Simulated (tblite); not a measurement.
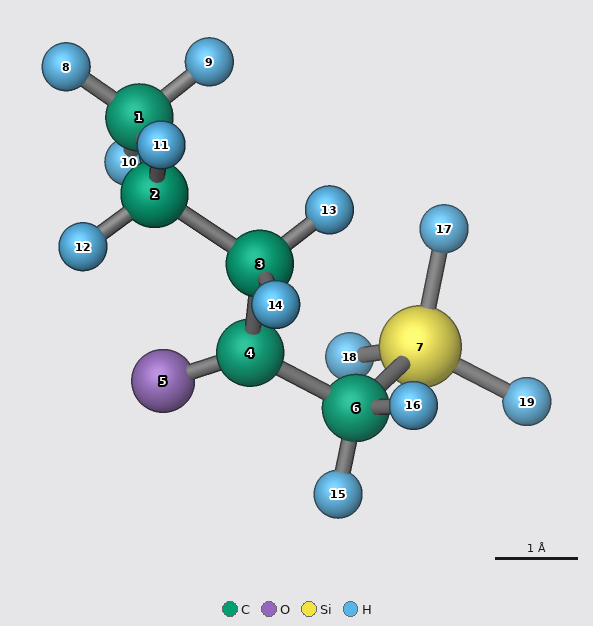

*The input geometry (ball-and-stick view, seen at a tilt; atoms are numbered from 1 in the order of the input).*

Bond lengths as drawn: C–C 1.51 to 1.55 Å, C–H 1.08 to 1.11 Å, C–O 1.22 Å, C–Si 1.85 Å and H–Si 1.48 to 1.49 Å.

**Geometry relaxation, with input and output: C$_{5}$H$_{12}$OSi**

C$_{5}$H$_{12}$OSi, SMILES CCCC(=O)C[SiH3], computed with GFN2-xTB geometry optimisation, gas phase (tblite 0.8.0).

### The input
```
{"job": {"xc": "GFN2-xTB", "basis": "xTB", "kind": "relax"}, "charge": 0, "multiplicity": 1}
C     -2.016600     1.321500    -0.145500
C     -2.107100    -0.138700     0.243200
C     -0.767300    -0.676500     0.797700
C      0.290500    -0.851100    -0.284100
O      0.029500    -0.849800    -1.471100
C      1.702400    -1.078100     0.200500
Si     2.710400     0.473400     0.292200
H     -2.997100     1.676400    -0.488000
H     -1.724500     1.942300     0.708100
H     -1.309300     1.483900    -0.947900
H     -2.870500    -0.253200     1.028800
H     -2.437200    -0.740500    -0.604800
H     -0.400100     0.003300     1.578100
H     -0.937000    -1.655800     1.249300
H      2.173600    -1.789300    -0.474700
H      1.664000    -1.572400     1.191600
H      2.052900     1.438400     1.217700
H      2.878500     1.103600    -1.032000
H      4.054900     0.171700     0.853300
```

The first line tells a small driver script what to run in tblite; the rest is the geometry in Å.

Machine: 1 CPU thread, shared host.

Launched with:
```bash
OMP_NUM_THREADS=1 python <driver script> task.json out
```

### What the program printed
```
step      E/eV     max force
  0    -615.27289    1.806
  1    -615.34054    0.832
  2    -615.34817    0.746
  3    -615.35441    0.163
  4    -615.35698    0.156
  5    -615.35992    0.224
  6    -615.36221    0.164
  7    -615.36424    0.110
  8    -615.36606    0.117
  9    -615.36768    0.121
 10    -615.36904    0.090
 11    -615.37019    0.077
 12    -615.37116    0.080
 13    -615.37199    0.087
 14    -615.37266    0.070
 15    -615.37315    0.061
 16    -615.37354    0.051
 17    -615.37390    0.056
 18    -615.37430    0.052
 19    -615.37472    0.050
 20    -615.37509    0.056
 21    -615.37538    0.052
 22    -615.37559    0.041
 23    -615.37580    0.037
 24    -615.37580    0.037
 25    -615.37591    0.032
 26    -615.37614    0.028
 27    -615.37621    0.037
 28    -615.37640    0.036
 29    -615.37653    0.038
 30    -615.37663    0.021
 31    -615.37672    0.024
 32    -615.37681    0.027
 33    -615.37692    0.026
 34    -615.37702    0.023
 35    -615.37713    0.023
 36    -615.37723    0.030
 37    -615.37734    0.032
 38    -615.37745    0.027
 39    -615.37755    0.025
 40    -615.37765    0.026
 41    -615.37776    0.035
 42    -615.37788    0.031
 43    -615.37801    0.032
 44    -615.37816    0.034
 45    -615.37834    0.051
 46    -615.37858    0.069
 47    -615.37889    0.068
 48    -615.37919    0.042
 49    -615.37939    0.026
 50    -615.37952    0.027
 51    -615.37963    0.031
 52    -615.37979    0.032
 53    -615.38000    0.044
 54    -615.38022    0.041
 55    -615.38041    0.036
 56    -615.38063    0.038
 57    -615.38095    0.040
 58    -615.38138    0.062
 59    -615.38185    0.058
 60    -615.38228    0.042
 61    -615.38269    0.048
 62    -615.38322    0.060
 63    -615.38398    0.092
 64    -615.38490    0.090
 65    -615.38577    0.069
 66    -615.38650    0.075
 67    -615.38701    0.056
 68    -615.38730    0.076
 69    -615.38749    0.043
 70    -615.38769    0.033
 71    -615.38786    0.031
 72    -615.38799    0.030
 73    -615.38820    0.031
 74    -615.38839    0.029
 75    -615.38856    0.034
 76    -615.38869    0.031
 77    -615.38881    0.026
 78    -615.38893    0.037
 79    -615.38905    0.036
 80    -615.38916    0.029
 81    -615.38926    0.021
 82    -615.38933    0.020
 83    -615.38938    0.019
 84    -615.38944    0.018
 85    -615.38951    0.020
 86    -615.38958    0.019
 87    -615.38962    0.015
 88    -615.38966    0.017
 89    -615.38970    0.015
 90    -615.38977    0.018
 91    -615.38983    0.017
 92    -615.38987    0.013
 93    -615.38990    0.013
 94    -615.38993    0.014
 95    -615.38997    0.025
 96    -615.39003    0.024
 97    -615.39009    0.025
 98    -615.39017    0.028
 99    -615.39024    0.026
100    -615.39031    0.019
101    -615.39037    0.016
102    -615.39041    0.015
103    -615.39045    0.017
104    -615.39049    0.016
105    -615.39052    0.016
106    -615.39055    0.016
107    -615.39058    0.014
108    -615.39062    0.016
109    -615.39064    0.014
110    -615.39066    0.009
111    -615.39068    0.010
112    -615.39069    0.009
113    -615.39071    0.011
114    -615.39073    0.009
115    -615.39074    0.011
116    -615.39076    0.012
117    -615.39078    0.014
118    -615.39079    0.013
119    -615.39081    0.008
120    -615.39082    0.008
121    -615.39083    0.007
122    -615.39084    0.010
123    -615.39085    0.010
124    -615.39086    0.008
125    -615.39087    0.006
126    -615.39087    0.005
127    -615.39088    0.006
128    -615.39089    0.006
129    -615.39090    0.007
130    -615.39091    0.007
131    -615.39092    0.009
132    -615.39094    0.010
133    -615.39096    0.011
134    -615.39099    0.011
135    -615.39101    0.008
136    -615.39102    0.009
137    -615.39104    0.011
138    -615.39105    0.011
139    -615.39107    0.009
140    -615.39109    0.010
141    -615.39110    0.011
142    -615.39112    0.009
143    -615.39113    0.010
144    -615.39114    0.008
145    -615.39116    0.008
146    -615.39117    0.008
147    -615.39118    0.008
148    -615.39119    0.006
149    -615.39119    0.006
150    -615.39120    0.006
151    -615.39120    0.005
152    -615.39121    0.005
153    -615.39121    0.005
154    -615.39122    0.005
155    -615.39122    0.005
156    -615.39122    0.003
```

### Trajectory as extended XYZ (Å, eV, eV/Å), 12 frames, from step=0 to step=156
```
19
Properties=species:S:1:pos:R:3:forces:R:3 step=0 energy=-615.27289
C    -2.0166    1.3215   -0.1455   -0.3950   0.4630   0.0430
C    -2.1071   -0.1387    0.2432    0.0850  -0.3240   0.5380
C    -0.7673   -0.6765    0.7977   -0.2070   0.3450  -0.3620
C     0.2905   -0.8511   -0.2841    0.0180  -0.0870  -0.5390
O     0.0295   -0.8498   -1.4711    0.0610   0.0900   0.6900
C     1.7024   -1.0781    0.2005   -1.0430  -1.3580   0.5730
Si    2.7104    0.4734    0.2922    0.8430   1.4400   0.1870
H    -2.9971    1.6764   -0.4880    0.2350  -0.0840   0.0670
H    -1.7245    1.9423    0.7081   -0.0040  -0.1540  -0.1260
H    -1.3093    1.4839   -0.9479    0.1490  -0.0790  -0.0910
H    -2.8705   -0.2532    1.0288    0.1740   0.0310  -0.1270
H    -2.4372   -0.7405   -0.6048    0.1990   0.0230  -0.0540
H    -0.4001    0.0033    1.5781    0.0410  -0.1800  -0.1620
H    -0.9370   -1.6558    1.2493    0.0750  -0.0380   0.0210
H     2.1736   -1.7893   -0.4747    0.0820   0.0500  -0.1580
H     1.6640   -1.5724    1.1916    0.0310   0.3100  -0.3410
H     2.0529    1.4384    1.2177    0.1140  -0.2650  -0.2420
H     2.8785    1.1036   -1.0320   -0.0900  -0.1660   0.2370
H     4.0549    0.1717    0.8533   -0.3660  -0.0180  -0.1540
19
Properties=species:S:1:pos:R:3:forces:R:3 step=14 energy=-615.37266
C    -2.0134    1.3269   -0.1397   -0.0020   0.0240  -0.0130
C    -2.0920   -0.1393    0.2627   -0.0020  -0.0060   0.0020
C    -0.7588   -0.6665    0.7895    0.0150  -0.0050  -0.0210
C     0.2874   -0.8526   -0.2935    0.0470   0.0240   0.0310
O     0.0366   -0.7979   -1.4735   -0.0270   0.0190  -0.0320
C     1.6662   -1.1075    0.2202   -0.0210  -0.0660   0.0110
Si    2.6865    0.5107    0.3002   -0.0170  -0.0420  -0.0150
H    -2.9811    1.6754   -0.4918   -0.0160  -0.0070  -0.0070
H    -1.7143    1.9488    0.7022    0.0240  -0.0180   0.0110
H    -1.2936    1.4524   -0.9435    0.0360   0.0180   0.0000
H    -2.8587   -0.2720    1.0290    0.0000   0.0150   0.0200
H    -2.3781   -0.7321   -0.6075    0.0020  -0.0090  -0.0120
H    -0.3480   -0.0061    1.5574   -0.0360   0.0020  -0.0060
H    -0.9128   -1.6483    1.2472    0.0200  -0.0090   0.0220
H     2.1800   -1.7809   -0.4657    0.0050   0.0020  -0.0010
H     1.6333   -1.5681    1.2062    0.0050   0.0090   0.0040
H     2.0275    1.4480    1.2112   -0.0230   0.0130   0.0050
H     2.8275    1.0825   -1.0326   -0.0350   0.0210  -0.0220
H     3.9962    0.1359    0.8344    0.0260   0.0160   0.0220
19
Properties=species:S:1:pos:R:3:forces:R:3 step=28 energy=-615.37640
C    -2.0010    1.3268   -0.1409   -0.0020  -0.0100   0.0040
C    -2.0865   -0.1407    0.2604    0.0000   0.0010  -0.0030
C    -0.7537   -0.6666    0.7887   -0.0050   0.0020   0.0040
C     0.2938   -0.8470   -0.2932   -0.0110  -0.0340  -0.0040
O     0.0460   -0.7684   -1.4732    0.0130   0.0080   0.0140
C     1.6658   -1.1241    0.2234    0.0010   0.0100  -0.0010
Si    2.6705    0.5056    0.2964    0.0000   0.0030   0.0010
H    -2.9677    1.6769   -0.4957    0.0150   0.0060  -0.0030
H    -1.7028    1.9411    0.7076    0.0040  -0.0030  -0.0150
H    -1.2743    1.4546   -0.9395   -0.0040   0.0020   0.0190
H    -2.8529   -0.2679    1.0289    0.0070   0.0090  -0.0020
H    -2.3746   -0.7350   -0.6085    0.0020   0.0070  -0.0030
H    -0.3501    0.0010    1.5537   -0.0030   0.0040   0.0070
H    -0.8999   -1.6461    1.2546    0.0010   0.0030  -0.0060
H     2.1798   -1.7976   -0.4620   -0.0020   0.0050   0.0090
H     1.6283   -1.5798    1.2113    0.0070  -0.0010  -0.0130
H     2.0006    1.4417    1.2057    0.0000  -0.0250  -0.0150
H     2.7820    1.0821   -1.0398   -0.0100  -0.0110   0.0210
H     3.9869    0.1525    0.8346   -0.0120   0.0260  -0.0140
19
Properties=species:S:1:pos:R:3:forces:R:3 step=42 energy=-615.37788
C    -1.9863    1.3297   -0.1405   -0.0010   0.0050  -0.0010
C    -2.0825   -0.1375    0.2586   -0.0090   0.0080  -0.0030
C    -0.7545   -0.6722    0.7912   -0.0140   0.0020   0.0060
C     0.2961   -0.8568   -0.2868   -0.0090   0.0240  -0.0180
O     0.0508   -0.7693   -1.4666    0.0060  -0.0150  -0.0120
C     1.6695   -1.1339    0.2264    0.0030   0.0010   0.0070
Si    2.6575    0.5066    0.2940   -0.0150  -0.0070  -0.0020
H    -2.9478    1.6854   -0.5033    0.0010   0.0040  -0.0040
H    -1.6929    1.9429    0.7101    0.0100  -0.0030  -0.0010
H    -1.2531    1.4563   -0.9327    0.0070  -0.0050   0.0090
H    -2.8514   -0.2581    1.0255    0.0060   0.0000   0.0030
H    -2.3761   -0.7269   -0.6116    0.0170  -0.0060  -0.0020
H    -0.3558   -0.0053    1.5593    0.0230  -0.0070   0.0030
H    -0.9072   -1.6508    1.2557   -0.0050  -0.0130   0.0040
H     2.1839   -1.8037   -0.4613    0.0020   0.0010  -0.0090
H     1.6364   -1.5940    1.2115    0.0050   0.0030   0.0200
H     1.9679    1.4209    1.2084    0.0030   0.0100   0.0000
H     2.7464    1.0799   -1.0441   -0.0110   0.0050   0.0050
H     3.9893    0.1962    0.8187   -0.0200  -0.0070  -0.0050
19
Properties=species:S:1:pos:R:3:forces:R:3 step=56 energy=-615.38063
C    -1.9295    1.3407   -0.1352   -0.0040  -0.0040  -0.0040
C    -2.0636   -0.1254    0.2573   -0.0030  -0.0100   0.0030
C    -0.7542   -0.6961    0.7973    0.0130   0.0070  -0.0210
C     0.2931   -0.8922   -0.2821    0.0090  -0.0210   0.0040
O     0.0463   -0.8178   -1.4627    0.0050  -0.0280   0.0070
C     1.6681   -1.1494    0.2347   -0.0070   0.0040  -0.0040
Si    2.5924    0.5274    0.2864   -0.0010  -0.0070  -0.0040
H    -2.8727    1.7169   -0.5234   -0.0190  -0.0080  -0.0020
H    -1.6477    1.9503    0.7217    0.0300  -0.0190   0.0030
H    -1.1756    1.4505   -0.9102    0.0210   0.0120   0.0140
H    -2.8425   -0.2361    1.0143   -0.0220   0.0110   0.0060
H    -2.3542   -0.7047   -0.6207   -0.0170   0.0020  -0.0030
H    -0.3371   -0.0454    1.5699   -0.0210  -0.0270   0.0100
H    -0.9319   -1.6779    1.2490    0.0010   0.0380  -0.0030
H     2.2013   -1.8086   -0.4496   -0.0110   0.0140   0.0030
H     1.6456   -1.6034    1.2237   -0.0050   0.0140  -0.0140
H     1.8954    1.4168    1.2194    0.0030   0.0040   0.0080
H     2.6124    1.1057   -1.0516    0.0100   0.0130  -0.0060
H     3.9446    0.2579    0.7743    0.0180   0.0060   0.0030
19
Properties=species:S:1:pos:R:3:forces:R:3 step=70 energy=-615.38769
C    -1.7693    1.3582   -0.1150   -0.0020  -0.0030   0.0030
C    -2.0372   -0.0993    0.2411    0.0120   0.0040  -0.0020
C    -0.7809   -0.7716    0.7914    0.0000   0.0010   0.0110
C     0.2691   -1.0216   -0.2746   -0.0120   0.0070  -0.0160
O     0.0066   -1.0952   -1.4517   -0.0070  -0.0010   0.0040
C     1.6606   -1.1416    0.2461   -0.0100  -0.0090  -0.0080
Si    2.4536    0.6015    0.2652   -0.0100   0.0040   0.0000
H    -2.6561    1.8140   -0.5486   -0.0030   0.0010   0.0090
H    -1.4905    1.9236    0.7731    0.0080   0.0020  -0.0170
H    -0.9601    1.4270   -0.8384   -0.0100  -0.0070   0.0000
H    -2.8364   -0.1528    0.9846    0.0150  -0.0150  -0.0200
H    -2.3603   -0.6400   -0.6502    0.0110   0.0130   0.0020
H    -0.3419   -0.1675    1.5873   -0.0080  -0.0070   0.0310
H    -1.0322   -1.7485    1.2154   -0.0200  -0.0050   0.0010
H     2.2465   -1.7748   -0.4186    0.0010  -0.0080  -0.0080
H     1.6687   -1.5684    1.2471    0.0130   0.0120   0.0050
H     1.7593    1.4177    1.2643    0.0020   0.0100   0.0130
H     2.3353    1.2153   -1.0523    0.0040  -0.0030  -0.0170
H     3.8554    0.4331    0.6459    0.0170   0.0040   0.0080
19
Properties=species:S:1:pos:R:3:forces:R:3 step=85 energy=-615.38951
C    -1.7143    1.3646   -0.1077    0.0080   0.0020   0.0010
C    -2.0209   -0.0880    0.2342   -0.0040  -0.0040   0.0000
C    -0.7948   -0.8015    0.8010    0.0080  -0.0010  -0.0050
C     0.2582   -1.0618   -0.2601    0.0100   0.0090  -0.0030
O    -0.0131   -1.1827   -1.4314   -0.0060   0.0040  -0.0160
C     1.6571   -1.1340    0.2479    0.0130   0.0020   0.0090
Si    2.4095    0.6286    0.2534   -0.0180  -0.0090   0.0030
H    -2.5895    1.8447   -0.5384   -0.0030   0.0070   0.0030
H    -1.4205    1.9196    0.7816    0.0040  -0.0090   0.0090
H    -0.9036    1.4170   -0.8303    0.0050   0.0010  -0.0130
H    -2.8369   -0.1305    0.9585   -0.0030  -0.0050   0.0050
H    -2.3367   -0.6116   -0.6696   -0.0030  -0.0020   0.0010
H    -0.3554   -0.2288    1.6197   -0.0090   0.0020   0.0040
H    -1.0857   -1.7798    1.1960   -0.0080  -0.0010   0.0040
H     2.2538   -1.7583   -0.4163   -0.0020   0.0000   0.0030
H     1.6877   -1.5489    1.2536    0.0030   0.0000   0.0040
H     1.7220    1.4225    1.2753   -0.0060   0.0130  -0.0030
H     2.2502    1.2406   -1.0613    0.0010  -0.0020  -0.0040
H     3.8231    0.4975    0.6063    0.0090  -0.0050  -0.0020
19
Properties=species:S:1:pos:R:3:forces:R:3 step=99 energy=-615.39024
C    -1.6946    1.3633   -0.1025   -0.0010  -0.0050  -0.0020
C    -2.0194   -0.0882    0.2285   -0.0030  -0.0010   0.0070
C    -0.8019   -0.8136    0.7996   -0.0050  -0.0020   0.0010
C     0.2592   -1.0670   -0.2551   -0.0070  -0.0120   0.0030
O    -0.0074   -1.1870   -1.4277    0.0070   0.0010  -0.0150
C     1.6567   -1.1317    0.2575   -0.0100   0.0070  -0.0020
Si    2.3937    0.6364    0.2468    0.0230   0.0120   0.0020
H    -2.5683    1.8646   -0.5125    0.0070   0.0000   0.0080
H    -1.3753    1.8999    0.7895   -0.0060   0.0000  -0.0060
H    -0.8951    1.4103   -0.8384   -0.0030   0.0020  -0.0010
H    -2.8384   -0.1281    0.9496   -0.0040   0.0080   0.0110
H    -2.3387   -0.6047   -0.6782    0.0140   0.0040  -0.0020
H    -0.3707   -0.2494    1.6286    0.0030  -0.0050  -0.0010
H    -1.1031   -1.7936    1.1832    0.0050   0.0000  -0.0040
H     2.2587   -1.7536   -0.4043   -0.0060  -0.0050   0.0130
H     1.6896   -1.5404    1.2657   -0.0030   0.0020  -0.0060
H     1.7071    1.4445    1.2577   -0.0110  -0.0010   0.0060
H     2.2288    1.2351   -1.0733    0.0040  -0.0060  -0.0070
H     3.8094    0.5124    0.5976   -0.0040   0.0030  -0.0030
19
Properties=species:S:1:pos:R:3:forces:R:3 step=113 energy=-615.39071
C    -1.6865    1.3618   -0.0973   -0.0010   0.0040   0.0020
C    -2.0199   -0.0887    0.2285    0.0010   0.0020   0.0010
C    -0.8061   -0.8226    0.7959   -0.0010  -0.0030  -0.0020
C     0.2593   -1.0665   -0.2565    0.0020   0.0100  -0.0050
O    -0.0002   -1.1795   -1.4316    0.0040  -0.0050   0.0030
C     1.6537   -1.1269    0.2648   -0.0010  -0.0010  -0.0010
Si    2.3916    0.6413    0.2405   -0.0040   0.0050  -0.0020
H    -2.5614    1.8755   -0.4880   -0.0050  -0.0010  -0.0060
H    -1.3483    1.8890    0.7931    0.0000   0.0020   0.0060
H    -0.8987    1.4074   -0.8457    0.0000   0.0000   0.0010
H    -2.8393   -0.1263    0.9495    0.0030   0.0020   0.0030
H    -2.3402   -0.5994   -0.6811    0.0010   0.0010   0.0010
H    -0.3757   -0.2686    1.6322   -0.0050  -0.0020  -0.0010
H    -1.1092   -1.8064    1.1673   -0.0040  -0.0040   0.0010
H     2.2591   -1.7566   -0.3859    0.0030  -0.0050   0.0020
H     1.6789   -1.5253    1.2772    0.0050  -0.0040   0.0000
H     1.6934    1.4546    1.2402    0.0020  -0.0010  -0.0070
H     2.2338    1.2202   -1.0894    0.0020   0.0020  -0.0010
H     3.8058    0.5262    0.5987    0.0000  -0.0020   0.0050
19
Properties=species:S:1:pos:R:3:forces:R:3 step=127 energy=-615.39088
C    -1.6889    1.3637   -0.0942    0.0000  -0.0010   0.0030
C    -2.0205   -0.0876    0.2302    0.0010  -0.0010   0.0000
C    -0.8072   -0.8260    0.7931    0.0020   0.0000  -0.0010
C     0.2615   -1.0649   -0.2573    0.0000  -0.0050  -0.0010
O     0.0057   -1.1768   -1.4332   -0.0060   0.0020   0.0000
C     1.6549   -1.1262    0.2669    0.0010   0.0020   0.0010
Si    2.3945    0.6414    0.2357   -0.0020  -0.0020  -0.0010
H    -2.5660    1.8757   -0.4827    0.0030   0.0000  -0.0030
H    -1.3500    1.8905    0.7962    0.0010  -0.0010   0.0010
H    -0.9029    1.4111   -0.8445    0.0000   0.0010   0.0040
H    -2.8368   -0.1256    0.9549    0.0000   0.0000  -0.0020
H    -2.3453   -0.5958   -0.6792    0.0020  -0.0010   0.0010
H    -0.3786   -0.2789    1.6348   -0.0030   0.0020   0.0010
H    -1.1126   -1.8124    1.1564    0.0010   0.0020   0.0000
H     2.2603   -1.7605   -0.3795    0.0000   0.0040   0.0010
H     1.6792   -1.5197    1.2813   -0.0020  -0.0020  -0.0020
H     1.6882    1.4624    1.2228   -0.0010   0.0020   0.0000
H     2.2500    1.2139   -1.0983    0.0020  -0.0020  -0.0040
H     3.8046    0.5249    0.6090    0.0020   0.0010   0.0030
19
Properties=species:S:1:pos:R:3:forces:R:3 step=141 energy=-615.39110
C    -1.6802    1.3649   -0.0845   -0.0010  -0.0030   0.0040
C    -2.0189   -0.0865    0.2317   -0.0020  -0.0040  -0.0030
C    -0.8096   -0.8328    0.7931   -0.0020   0.0010   0.0010
C     0.2599   -1.0693   -0.2574   -0.0040   0.0070  -0.0010
O     0.0031   -1.1839   -1.4329   -0.0020  -0.0010  -0.0020
C     1.6538   -1.1237    0.2660   -0.0060  -0.0030   0.0000
Si    2.3885    0.6456    0.2279    0.0040   0.0020  -0.0010
H    -2.5510    1.8803   -0.4830    0.0030  -0.0030   0.0010
H    -1.3525    1.8877    0.8125    0.0050   0.0040   0.0000
H    -0.8841    1.4128   -0.8241   -0.0030   0.0020   0.0050
H    -2.8375   -0.1249    0.9538    0.0020   0.0010   0.0030
H    -2.3441   -0.5890   -0.6804    0.0030  -0.0040  -0.0100
H    -0.3821   -0.2926    1.6396    0.0030   0.0030  -0.0010
H    -1.1195   -1.8205    1.1489   -0.0010   0.0000   0.0020
H     2.2616   -1.7564   -0.3798    0.0010  -0.0020   0.0010
H     1.6785   -1.5165    1.2804    0.0060   0.0010   0.0050
H     1.6657    1.4807    1.1909   -0.0040  -0.0030  -0.0040
H     2.2662    1.1937   -1.1187    0.0010   0.0040   0.0020
H     3.7924    0.5396    0.6283   -0.0030  -0.0030  -0.0010
19
Properties=species:S:1:pos:R:3:forces:R:3 step=156 energy=-615.39122
C    -1.6796    1.3650   -0.0780   -0.0010   0.0000   0.0000
C    -2.0189   -0.0877    0.2316    0.0010  -0.0010   0.0010
C    -0.8100   -0.8336    0.7942    0.0020   0.0000  -0.0020
C     0.2587   -1.0687   -0.2574    0.0010   0.0010   0.0000
O     0.0008   -1.1816   -1.4329    0.0000  -0.0020   0.0020
C     1.6530   -1.1233    0.2645   -0.0020  -0.0020   0.0000
Si    2.3886    0.6455    0.2216   -0.0030   0.0000   0.0000
H    -2.5477    1.8809   -0.4810   -0.0030   0.0000   0.0010
H    -1.3574    1.8861    0.8220    0.0010   0.0000   0.0010
H    -0.8789    1.4155   -0.8124    0.0010   0.0020   0.0000
H    -2.8398   -0.1291    0.9506   -0.0010  -0.0010   0.0010
H    -2.3393   -0.5876   -0.6839    0.0010   0.0010  -0.0010
H    -0.3821   -0.2929    1.6403    0.0000   0.0010  -0.0020
H    -1.1192   -1.8213    1.1505   -0.0010   0.0010  -0.0010
H     2.2600   -1.7584   -0.3796   -0.0010   0.0000   0.0010
H     1.6795   -1.5122    1.2805    0.0010  -0.0010   0.0010
H     1.6515    1.4862    1.1687    0.0010   0.0000   0.0000
H     2.2846    1.1875   -1.1289    0.0010  -0.0010   0.0000
H     3.7864    0.5389    0.6418    0.0020   0.0020   0.0000
```

### Key numbers

- outcome: converged
- total energy: −615.3912 eV
- wall time: 0.98 s
- peak memory: 0.19 GiB

Hardware used: one thread of Arm Neoverse V1. The machine was shared with other jobs.
